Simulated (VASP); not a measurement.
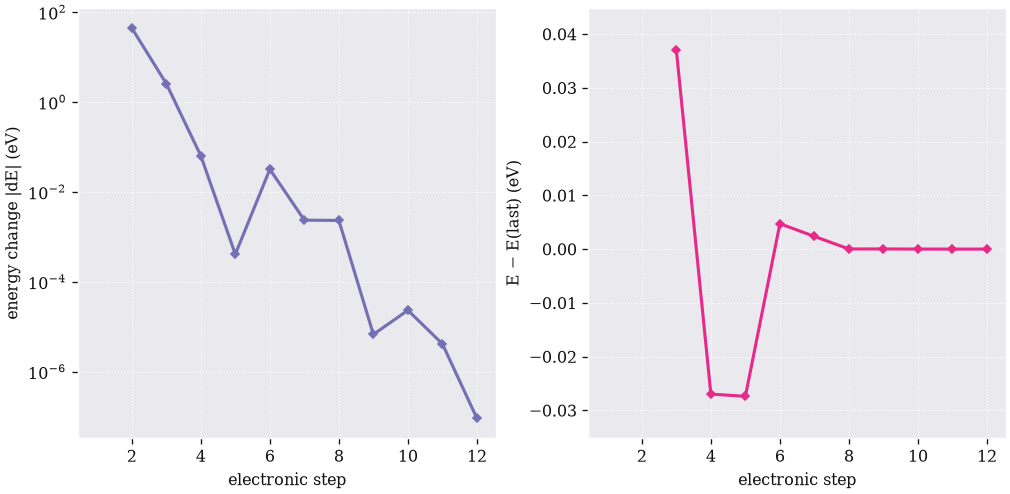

The plot shows the electronic steps of a calculation: energy change |dE|, free energy less its last value. The first two energies lie far off the scale and aren't drawn.

LiBr (2 atoms in the cell), run with VASP.

INCAR
```
ENCUT = 520.000000
SIGMA = 0.020000
EDIFF = 1.00e-07
GGA = PE
PREC = Accurate
IBRION = -1
ISIF = 2
ISMEAR = -1
NBANDS = 12
NELM = 120
NSW = 0
LASPH = .TRUE.
LCHARG = .FALSE.
LWAVE = .FALSE.
LREAL = .FALSE.
IVDW = 21
```

KPOINTS
```
KPOINTS created by Atomic Simulation Environment
0
Gamma
8 8 8
0 0 0
```

POSCAR
```
Li Br
 1.0000000000000000
     0.0000000000000000    2.7395650435869427    2.7395650435869427
     2.7395650435869427    0.0000000000000000    2.7395650435869427
     2.7395650435869427    2.7395650435869427    0.0000000000000000
 Li  Br
   1   1
Cartesian
  0.0000000000000000  0.0000000000000000 -0.0000000000000000
  2.7395650435869432  2.7395650435869432  2.7395650435869432
```

Did the calculation converge?

The run converged; it took 12 steps. The energy change falls unevenly and jumps up by a factor of two or more twice on the way down, most sharply at step 6 (by a factor of about 80). The jump at step 6 comes where the charge density, held fixed for the first 5 steps, starts to be updated.

Read the energy change at the first and at the last step drawn.

It starts near 40 and ends near 9 × 10⁻⁸ eV.

Time and hardware: the VASP run behind this (2 atoms in its input) took 98 s (wall time) on one MPI rank of Intel Xeon Platinum 8488C. Command: `mpirun -np 1 vasp_std`. The host was shared with other jobs.
